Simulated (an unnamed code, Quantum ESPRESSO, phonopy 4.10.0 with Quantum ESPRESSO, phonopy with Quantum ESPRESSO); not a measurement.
**TiO2 (P-3m1): converging finite-displacement phonons**

Aim: how the phonons of TiO2 (P-3m1) from displaced cells move with one setting.

Method: DFT LDA, scalar-relativistic, plane waves, PseudoDojo norm-conserving pseudopotentials (first level), in Quantum ESPRESSO 7.5.

## 1. The structure

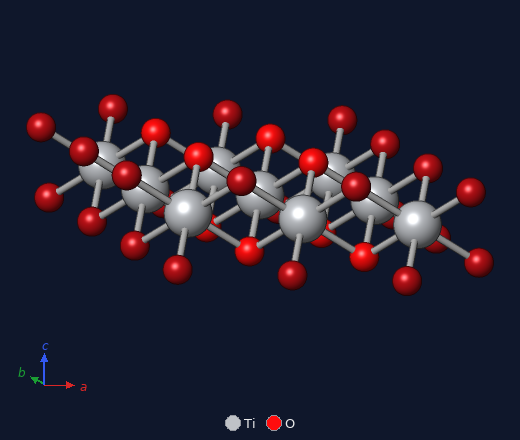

The starting structure, seen slightly off an axis (titanium light grey, oxygen red). 2×2×1 cells are drawn. Some periodic images of atoms are drawn too.

The cell holds 3 atoms: 1 Ti and 2 O. Its edges and angles: a = 3.020 Å, b = 3.020 Å, c = 20.000 Å, α = 90.0°, β = 90.0°, γ = 120.0°. Vacuum lies along c.

## 2. A first look

A cheap run with smearing and empty bands tells whether the crystal has a gap, which sets the smearing width and the k meshes later on.

This step: DFT LDA, scalar-relativistic, plane waves, PAW; PAW set soft_1 (unnamed code).

Input file input.yaml:

```yaml
crystal:
  lattice:
    - [3.02, 0.0, 0.0]
    - [-1.51, 2.6154, 0.0]
    - [0.0, 0.0, 20.0]
  atoms:
    - { symbol: Ti, position: [0.0, 0.0, 0.5] }
    - { symbol: O, position: [0.333333, 0.666667, 0.55635] }
    - { symbol: O, position: [0.666667, 0.333333, 0.44365] }
kpoints:
  mp_grid: { grid: [9, 9, 1] }
hamiltonian:
  xc: lda
  pseudopotentials: { kind: paw, paw: { folder: soft_1 }, xc_functional: pbe }
scf:
  occupations: { method: gaussian, width: 0.1 }
output:
  forces: true
  stress: true
  eigenvalues: true
```

Run with:

```sh
$ dft run input.yaml --threads 2 --pin off --max-ram 5120MiB --backend cpu --events-out ev --progress --plain --runs-dir out
```

Numbers of over 12 decimals in the logs are rounded to 6 here.

Log:

```text
Warning: the atoms were moved onto the symmetric positions of the space group found under crystal.symmetry.tolerance 1.0e-5 (fractional; no operation is sought that the atoms, as they stand in a round, miss by more than twice it, and no atom is moved by as much as it), and the run uses the moved positions. Before a round's move an operation carried an atom to 3.02e-6 Å from where it should land, the largest such dist [...]
Engine: dft, aarch64-unknown-linux-gnu
Pseudopotentials: kind: paw
Pseudopotential: Ti, paw, valence charge 12, recommended cutoff 420 eV (normal), soft_1/Ti.paw
Pseudopotential: O, paw, valence charge 6, recommended cutoff 420 eV (normal), soft_1/O.paw
Functional definition: SPW92
  exchange = slater_x
  correlation = pw_c
Crystal: 3 atoms, lattice volume = 157.970 Å³
Basis set: ecut = 420 eV, 3019 PW (Γ)
Bands: 16, of which v1, the nominal top of the filled ones, is band 12 counted from 1 (11 counted from 0)
[...]
E_core_change = 0.519794  (= ΣΔE_core)
  E_smearing   = -0.000000  (= −TS)
  E_closure    = 0.000000  (closes the sum)
  Σ components = -3563.788305   (vs F -3563.788305, Δ=0.00e0)
--- Forces (eV/Å), atoms counted from 1 ---
  atom   1  Ti    -0.00000000    -0.00000000     0.00000000
  atom   2  O     -0.00000000    -0.00000000    -3.54935323
  atom   3  O      0.00000000     0.00000000     3.54935323
  max |Σ_I F_I| component: 1.08e-30 eV/Å
--- Stress (GPa, compression-positive) ---
       -6.335843      -0.000000      -0.000000
       -0.000000      -6.335843       0.000000
       -0.000000       0.000000      -8.117470
  P = ⅓ Tr σ = -6.9297 GPa (-69.297 kbar)
--- Band table (eV; the first three rows and the last of 12) ---
  k-point 0: bands = [... 8 lower, -8.2933, -6.1793, -5.6913, -5.6913, -3.3011, -3.3011, -2.1961, -0.0992]
  k-point 1: bands = [... 8 lower, -8.2035, -6.2785, -5.9495, -5.9214, -3.2259, -3.0618, -2.1875, -0.3514]
  k-point 2: bands = [... 8 lower, -8.0083, -7.3595, -6.3115, -5.7567, -3.2200, -2.6414, -2.1504, -0.6342]
  k-point 11: bands = [... 8 lower, -8.0647, -7.0883, -7.0883, -6.7957, -2.8352, -2.2856, -2.2856, -0.1880]
[key lines of the parts left out:]
SCF converged after 10 iterations
Free energy (F): -3563.788305 eV
Fermi energy:    -4.587290 eV
```

It took 1.1 s on 2 threads of Arm Neoverse V2, shared host; peak memory 0.35 GiB; 2 s of CPU time.

Numbers from this step:

```
gap on the k-mesh : 2.213 eV
area per atom     : 2.633 Å²
```

A gap of 2.2 eV opens on this mesh, so the crystal is taken as an insulator.

## 3. Relaxing the cell, Quantum ESPRESSO LDA

A level has its own equilibrium cell, which is sought here. Plane waves with PseudoDojo NC potentials: the basis doesn't move with the atoms and converges with the cutoff.

This step: DFT LDA, scalar-relativistic, plane waves, PseudoDojo norm-conserving pseudopotentials (Quantum ESPRESSO 7.5).

Input file relax.py:

```python
import os
import numpy as np
from ase.io import read, write
from ase.calculators.espresso import Espresso, EspressoProfile
from ase.constraints import FixSymmetry
from ase.optimize import BFGS
from ase.filters import FrechetCellFilter

def calculator(label):
    return Espresso(profile=EspressoProfile(command='mpirun -n 2 pw.x -nk 2', pseudo_dir=os.path.abspath('pseudo')), directory=label,
                    pseudopotentials={'Ti': 'Ti.upf', 'O': 'O.upf'}, kpts=(9, 9, 1),
                    input_data=dict(ecutwfc=99.0, ecutrho=396.0, occupations='smearing', smearing='gaussian', degauss=0.002, conv_thr=1e-10,
                                    mixing_beta=0.7, electron_maxstep=200, tprnfor=True, tstress=True))

atoms = read('POSCAR')
atoms.set_constraint(FixSymmetry(atoms, symprec=1e-3))
atoms.calc = calculator('relax')
opt = BFGS(FrechetCellFilter(atoms, mask=[1, 1, 0, 0, 0, 1]), trajectory='relax.traj')
if not opt.run(fmax=0.002, steps=80):
    raise RuntimeError('relaxation not converged')
print('cell', atoms.cell.cellpar().round(4), 'volume per atom', round(atoms.get_volume() / len(atoms), 4))
```

Input file POSCAR:

```
Ti O 
 1.0000000000000000
     3.0200000000000000    0.0000000000000000    0.0000000000000000
    -1.5100000000000000    2.6154000000000002    0.0000000000000000
     0.0000000000000000    0.0000000000000000   20.0000000000000000
 Ti  O  
   1   2
Direct
  0.0000000000000000  0.0000000000000000  0.5000000000000000
  0.3333330000000000  0.6666670000000000  0.5563500000000000
  0.6666670000000001  0.3333330000000000  0.4436500000000000
```

Run with:

```sh
$ python relax.py
```

Log:

```text

```

The run was cut off at its time limit.

No relaxed cell came of it, so the runs below take the starting cell.

## 4. Atoms to rest in the given cell, Quantum ESPRESSO LDA

The cell is kept, and the atoms are brought to rest at this level, so that the force constants belong to its own geometry. 

Input file relax.py:

```python
import os
import numpy as np
from ase.io import read, write
from ase.calculators.espresso import Espresso, EspressoProfile
from ase.constraints import FixSymmetry
from ase.optimize import BFGS

def calculator(label):
    return Espresso(profile=EspressoProfile(command='mpirun -n 2 pw.x -nk 2', pseudo_dir=os.path.abspath('pseudo')), directory=label,
                    pseudopotentials={'Ti': 'Ti.upf', 'O': 'O.upf'}, kpts=(9, 9, 1),
                    input_data=dict(ecutwfc=30.0, ecutrho=120.0, occupations='smearing', smearing='gaussian', degauss=0.002, conv_thr=1e-10,
                                    mixing_beta=0.7, electron_maxstep=200, tprnfor=True, tstress=False))

atoms = read('POSCAR')
atoms.set_constraint(FixSymmetry(atoms, symprec=1e-3))
atoms.calc = calculator('relax')
opt = BFGS(atoms, trajectory='relax.traj')
if not opt.run(fmax=0.002, steps=80):
    raise RuntimeError('relaxation not converged')
print('cell', atoms.cell.cellpar().round(4), 'volume per atom', round(atoms.get_volume() / len(atoms), 4))
```

POSCAR is that of step 3.

Run with:

```sh
$ python relax.py
```

Log:

```text
[clock times left out]
Step          Energy          fmax
BFGS:    0    -2493.231606        4.703570
BFGS:    1    -2493.744424        2.818570
BFGS:    2    -2494.010437        0.037633
BFGS:    3    -2494.010478        0.003492
BFGS:    4    -2494.010478        0.000270
cell [  3.02   3.02  20.    90.    90.   120.  ] volume per atom 52.6567
```

Relaxation path:

| step | energy less that of the first step (eV) | largest force (eV/Å) |
| --- | --- | --- |
| 1 | 0.0000 | 4.7036 |
| 2 | -0.5128 | 2.8186 |
| 3 | -0.7788 | 0.0376 |
| 4 | -0.7789 | 0.0035 |
| 5 | -0.7789 | 0.0003 |

The atoms that moved most (Å):

```
atom     dx     dy      dz  length
  O2  0.000  0.000  -0.166   0.166
  O3  0.000  0.000   0.166   0.166
```

Final coordinates:

```
CELL_PARAMETERS angstrom
3.02000 0.00000 0.00000
-1.51000 2.61540 0.00000
0.00000 0.00000 20.00000
ATOMIC_POSITIONS crystal
Ti 0.00000 0.00000 0.50000
O 0.33333 0.66667 0.54803
O 0.66667 0.33333 0.45197
```

The free energy falls by 259.6 meV an atom, and the optimiser's largest gradient ends at 2.7e-4 eV/Å.

## 5. Displaced cells, cutoff 30 Ry

At the zone centre all cells move alike, so single atoms of the unit cell are moved, by 0.02 Å along the few directions that symmetry leaves unlike. In this tall cell the chosen directions point almost along c, so the in-plane shifts are only some thousandths of an Å and the in-plane and shear modes carry more noise.

Input file forces.py:

```python
import os
import numpy as np
from ase.io import read, write
from ase.calculators.espresso import Espresso, EspressoProfile
from glob import glob

def calculator(label):
    return Espresso(profile=EspressoProfile(command='mpirun -n 2 pw.x -nk 2', pseudo_dir=os.path.abspath('pseudo')), directory=label,
                    pseudopotentials={'Ti': 'Ti.upf', 'O': 'O.upf'}, kpts=(9, 9, 1),
                    input_data=dict(ecutwfc=30.0, ecutrho=120.0, occupations='smearing', smearing='gaussian', degauss=0.002, conv_thr=1e-10,
                                    mixing_beta=0.7, electron_maxstep=200, tprnfor=True, tstress=False))

forces = []
for name in sorted(glob('POSCAR-*')):
    atoms = read(name, format='vasp')
    atoms.calc = calculator(name.replace('POSCAR', 'disp'))
    forces.append(atoms.get_forces())
    print(name, 'energy', round(atoms.get_potential_energy(), 6), 'eV  largest force', round(float(abs(forces[-1]).max()), 5), 'eV/A', flush=True)
np.save('forces.npy', np.array(forces))
```

Input file POSCAR:

```
Ti O 
 1.0000000000000000
     3.0200013816029818    0.0000000000000000    0.0000000000000000
    -1.5100006908014911    2.6153979159322849    0.0000000000000000
     0.0000000000000000    0.0000000000000000   20.0000000000000000
 Ti  O  
   1   2
Direct
  0.0000000000000000  0.0000000000000000  0.5000000000000000
  0.3333333333333333  0.6666666666666666  0.5480273000000001
  0.6666666666666666  0.3333333333333333  0.4519727000000000
```

Input file displace.py:

```python
import phonopy
from phonopy.interface.calculator import read_crystal_structure, write_supercells_with_displacements

cell, info = read_crystal_structure('POSCAR', interface_mode='vasp')
ph = phonopy.Phonopy(cell, supercell_matrix=[1, 1, 1], primitive_matrix='P')
ph.generate_displacements(distance=0.02)
write_supercells_with_displacements('vasp', ph.supercell, ph.supercells_with_displacements)
ph.save('phonopy_disp.yaml')
print(len(ph.supercells_with_displacements), 'displaced supercells of', len(ph.supercell), 'atoms')
```

Run with:

```sh
$ python displace.py
$ python forces.py
```

Log:

```text
POSCAR-001 energy -2494.002491 eV  largest force 0.79796 eV/A
POSCAR-002 energy -2494.005483 eV  largest force 0.45481 eV/A
POSCAR-003 energy -2494.004663 eV  largest force 0.51103 eV/A
```

The largest force components lie between 0.45 and 0.80 eV/Å.

## 6. From forces to phonons, cutoff 30 Ry

Forces over shifts give the constants, symmetry fills in the rest, and the drift of the forces is removed so that the acoustic modes vanish at Γ.

Input file phonons.py:

```python
import numpy as np
import phonopy

ph = phonopy.load('phonopy_disp.yaml', produce_fc=False, is_nac=False)
f = np.load('forces.npy')
ph.forces = f - f.mean(axis=1, keepdims=True)
ph.produce_force_constants()
ph.symmetrize_force_constants()
ph.run_qpoints([[0, 0, 0]])
print('THz', np.round(ph.qpoints.frequencies[0], 3))
ph.set_irreps([0, 0, 0], degeneracy_tolerance=0.05)
ph.show_irreps()
```

Run with:

```sh
$ python phonons.py
```

Log:

```text
THz [-0.    -0.     0.    17.488 17.488 18.981 18.981 20.437 22.922]

-------------------------------
  Irreducible representations
-------------------------------
q-point: [0. 0. 0.]
Point group: -3m
Point group at q-point: -3m

Original rotation matrices:

     1         2         3         4         5         6
 --------  --------  --------  --------  --------  --------
  1  0  0  -1  0  0   0 -1  0   0  1  0  -1  1  0   1 -1  0
  0  1  0   0 -1  0   1 -1  0  -1  1  0  -1  0  0   1  0  0
  0  0  1   0  0 -1   0  0  1   0  0 -1   0  0  1   0  0 -1

     7         8         9        10        11        12
 --------  --------  --------  --------  --------  --------
  0  1  0   0 -1  0   1 -1  0  -1  1  0  -1  0  0   1  0  0
  1  0  0  -1  0  0   0 -1  0   0  1  0  -1  1  0   1 -1  0
  0  0 -1   0  0  1   0  0 -1   0  0  1   0  0 -1   0  0  1

Transformation matrix:

 1.000  0.000  0.000
 0.000  1.000  0.000
 0.000  0.000  1.000

Rotation matrices after transformation matrix:

     E         i        C3        S6        C3        S6
 --------  --------  --------  --------  --------  --------
  1  0  0  -1  0  0   0 -1  0   0  1  0  -1  1  0   1 -1  0
  0  1  0   0 -1  0   1 -1  0  -1  1  0  -1  0  0   1  0  0
  0  0  1   0  0 -1   0  0  1   0  0 -1   0  0  1   0  0 -1

    C2'       sgd       C2'       sgd       C2'       sgd
 --------  --------  --------  --------  --------  --------
  0  1  0   0 -1  0   1 -1  0  -1  1  0  -1  0  0   1  0  0
  1  0  0  -1  0  0   0 -1  0   0  1  0  -1  1  0   1 -1  0
  0  0 -1   0  0  1   0  0 -1   0  0  1   0  0 -1   0  0  1

Character table:

  1 (  -0.000): Not found. Try adjusting tolerance value in IRREPS.
    ( 3,   0.0) ( 3, 180.0) ( 0,   0.0) ( 0,   0.0) ( 0,   0.0) ( 0,   0.0)
    ( 1, 180.0) ( 1,   0.0) ( 1, 180.0) ( 1,   0.0) ( 1, 180.0) ( 1,   0.0)

  4 (  17.488): Eu
    ( 2,   0.0) ( 2, 180.0) ( 1, 180.0) ( 1,   0.0) ( 1, 180.0) ( 1,   0.0)
    ( 0,   0.0) ( 0,   0.0) ( 0,   0.0) ( 0,   0.0) ( 0,   0.0) ( 0,   0.0)

  6 (  18.981): Eg
    ( 2,   0.0) ( 2,   0.0) ( 1, 180.0) ( 1, 180.0) ( 1, 180.0) ( 1, 180.0)
    ( 0,   0.0) ( 0,   0.0) ( 0,   0.0) ( 0,   0.0) ( 0,   0.0) ( 0,   0.0)

  8 (  20.437): A1g
    ( 1,   0.0) ( 1,   0.0) ( 1,   0.0) ( 1,   0.0) ( 1,   0.0) ( 1,   0.0)
    ( 1,   0.0) ( 1,   0.0) ( 1,   0.0) ( 1,   0.0) ( 1,   0.0) ( 1,   0.0)

  9 (  22.922): A2u
    ( 1,   0.0) ( 1, 180.0) ( 1,   0.0) ( 1, 180.0) ( 1,   0.0) ( 1, 180.0)
    ( 1, 180.0) ( 1,   0.0) ( 1, 180.0) ( 1,   0.0) ( 1, 180.0) ( 1,   0.0)
```

Worked out from the results:

```yaml
highest_optical_zone_centre_mode_no_lo_to_term: 764.6 cm⁻¹
lowest_optical_zone_centre_mode: 583.3 cm⁻¹
```

No LO-TO term; unit eigenvectors of the mass-weighted matrix. Modes at Γ, with each element's share of the kinetic energy:

| mode | frequency (cm⁻¹) | Ti % | O % |
| --- | --- | --- | --- |
| 1 | 0.0 | 60 | 40 |
| 2 | 0.0 | 60 | 40 |
| 3 | 0.0 | 60 | 40 |
| 4 | 583.3 | 40 | 60 |
| 5 | 583.3 | 40 | 60 |
| 6 | 633.1 | 0 | 100 |
| 7 | 633.1 | 0 | 100 |
| 8 | 681.7 | 0 | 100 |
| 9 | 764.6 | 40 | 60 |

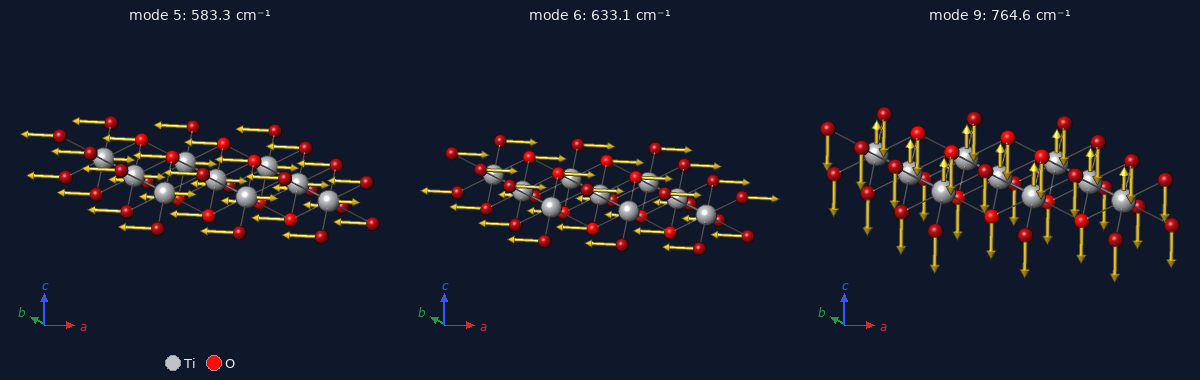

Displacement patterns of modes 5, 6 and 9 at Γ; arrows are exaggerated. 2×2×1 cells are drawn. Some periodic images of atoms are drawn too.

The lowest optical mode at Γ lies at 583 cm⁻¹.

## 7. Atoms to rest in the given cell, Quantum ESPRESSO LDA

The cell is kept, and the atoms are brought to rest at this level, so that the force constants belong to its own geometry. 

relax.py, as its differences from that of step 4:

```diff
@@ -10,3 +10,3 @@
                     pseudopotentials={'Ti': 'Ti.upf', 'O': 'O.upf'}, kpts=(9, 9, 1),
-                    input_data=dict(ecutwfc=30.0, ecutrho=120.0, occupations='smearing', smearing='gaussian', degauss=0.002, conv_thr=1e-10,
+                    input_data=dict(ecutwfc=46.0, ecutrho=184.0, occupations='smearing', smearing='gaussian', degauss=0.002, conv_thr=1e-10,
                                     mixing_beta=0.7, electron_maxstep=200, tprnfor=True, tstress=False))
```

POSCAR is that of step 5.

Run with:

```sh
$ python relax.py
```

Log:

```text
[clock times left out]
Step          Energy          fmax
BFGS:    0    -2514.435708        0.500371
BFGS:    1    -2514.441976        0.377631
BFGS:    2    -2514.450430        0.002370
BFGS:    3    -2514.450431        0.000030
cell [  3.02   3.02  20.    90.    90.   120.  ] volume per atom 52.6567
```

Step by step:

```
step  energy less that of the first step (eV)  largest force (eV/Å)
   1                                   0.0000                0.5004
   2                                  -0.0063                0.3776
   3                                  -0.0147                0.0024
   4                                  -0.0147                0.0000
```

The atoms that moved most (Å):

```
atom     dx     dy      dz  length
  O2  0.000  0.000  -0.029   0.029
  O3  0.000  0.000   0.029   0.029
```

The relaxed structure:

```cif
data_structure
_symmetry_space_group_name_H-M 'P 1'
_symmetry_Int_Tables_number 1
_cell_length_a 3.0200
_cell_length_b 3.0200
_cell_length_c 20.0000
_cell_angle_alpha 90.000
_cell_angle_beta 90.000
_cell_angle_gamma 120.000
_cell_volume 157.97
loop_
_atom_site_label
_atom_site_type_symbol
_atom_site_fract_x
_atom_site_fract_y
_atom_site_fract_z
_atom_site_occupancy
Ti1 Ti 0.00000 0.00000 0.50000 1
O2 O 0.33333 0.66667 0.54656 1
O3 O 0.66667 0.33333 0.45344 1
```

The free energy falls by 4.9 meV an atom, and the optimiser's largest gradient ends at 3.0e-5 eV/Å.

## 8. Displaced cells, cutoff 46 Ry

The cutoff sets the plane-wave basis or, with atomic orbitals, the real-space grid on which the energy ripples as atoms move; second derivatives magnify both errors, so it is scanned. In this tall cell the chosen directions point almost along c, so the in-plane shifts are only some thousandths of an Å and the in-plane and shear modes carry more noise.

forces.py, as its differences from that of step 5:

```diff
@@ -9,3 +9,3 @@
                     pseudopotentials={'Ti': 'Ti.upf', 'O': 'O.upf'}, kpts=(9, 9, 1),
-                    input_data=dict(ecutwfc=30.0, ecutrho=120.0, occupations='smearing', smearing='gaussian', degauss=0.002, conv_thr=1e-10,
+                    input_data=dict(ecutwfc=46.0, ecutrho=184.0, occupations='smearing', smearing='gaussian', degauss=0.002, conv_thr=1e-10,
                                     mixing_beta=0.7, electron_maxstep=200, tprnfor=True, tstress=False))
```

POSCAR, as its differences from that of step 7:

```diff
@@ -9,3 +9,3 @@
   0.0000000000000000  0.0000000000000000  0.5000000000000000
-  0.3333333333333333  0.6666666666666666  0.5480273000000001
-  0.6666666666666666  0.3333333333333333  0.4519727000000000
+  0.3333333333333333  0.6666666666666666  0.5465633000000000
+  0.6666666666666666  0.3333333333333333  0.4534367000000001
```

displace.py is that of step 5.

Run with:

```sh
$ python displace.py
$ python forces.py
```

Log:

```text
POSCAR-001 energy -2514.445666 eV  largest force 0.48159 eV/A
POSCAR-002 energy -2514.447535 eV  largest force 0.28904 eV/A
POSCAR-003 energy -2514.447437 eV  largest force 0.29681 eV/A
```

The largest force components lie between 0.29 and 0.48 eV/Å.

## 9. Force constants by phonopy, cutoff 46 Ry

phonons.py is that of step 6.

Run with:

```sh
$ python phonons.py
```

Log:

```text
THz [-0.     0.     0.     3.44   3.44  14.289 14.289 16.347 17.606]

-------------------------------
  Irreducible representations
-------------------------------
q-point: [0. 0. 0.]
Point group: -3m
Point group at q-point: -3m

Original rotation matrices:

     1         2         3         4         5         6
 --------  --------  --------  --------  --------  --------
  1  0  0  -1  0  0   0 -1  0   0  1  0  -1  1  0   1 -1  0
  0  1  0   0 -1  0   1 -1  0  -1  1  0  -1  0  0   1  0  0
  0  0  1   0  0 -1   0  0  1   0  0 -1   0  0  1   0  0 -1

     7         8         9        10        11        12
 --------  --------  --------  --------  --------  --------
[...]
Transformation matrix:

 1.000  0.000  0.000
 0.000  1.000  0.000
 0.000  0.000  1.000

Rotation matrices after transformation matrix:

     E         i        C3        S6        C3        S6
 --------  --------  --------  --------  --------  --------
[...]
C2'       sgd       C2'       sgd       C2'       sgd
 --------  --------  --------  --------  --------  --------
[...]
1  0  0  -1  0  0   0 -1  0   0  1  0  -1  1  0   1 -1  0
  0  0 -1   0  0  1   0  0 -1   0  0  1   0  0 -1   0  0  1

Character table:

  1 (  -0.000): Not found. Try adjusting tolerance value in IRREPS.
    ( 3,   0.0) ( 3, 180.0) ( 0,   0.0) ( 0,   0.0) ( 0,   0.0) ( 0,   0.0)
    ( 1, 180.0) ( 1,   0.0) ( 1, 180.0) ( 1,   0.0) ( 1, 180.0) ( 1,   0.0)

  4 (   3.440): Eu
    ( 2,   0.0) ( 2, 180.0) ( 1, 180.0) ( 1,   0.0) ( 1, 180.0) ( 1,   0.0)
[...]
6 (  14.289): Eg
[...]
8 (  16.347): A1g
[...]
9 (  17.606): A2u
    ( 1,   0.0) ( 1, 180.0) ( 1,   0.0) ( 1, 180.0) ( 1,   0.0) ( 1, 180.0)
    ( 1, 180.0) ( 1,   0.0) ( 1, 180.0) ( 1,   0.0) ( 1, 180.0) ( 1,   0.0)
```

The highest optical mode goes from 765 cm⁻¹ in the first run to 587 cm⁻¹ in the same cell.

(Part 1 of 2 ends here.)

[Host names and launcher messages were left out of these logs when they were recorded.]

[Logs are printed without paths, hosts, clocks, repeated set-up lines and the standing remarks that a program may print on its own settings, such as how far it seeks lower states.]

[Hosts, paths, dates, database ids (printed as entryN), source tags and the programs' standing remarks are cut or masked in the printed files.]
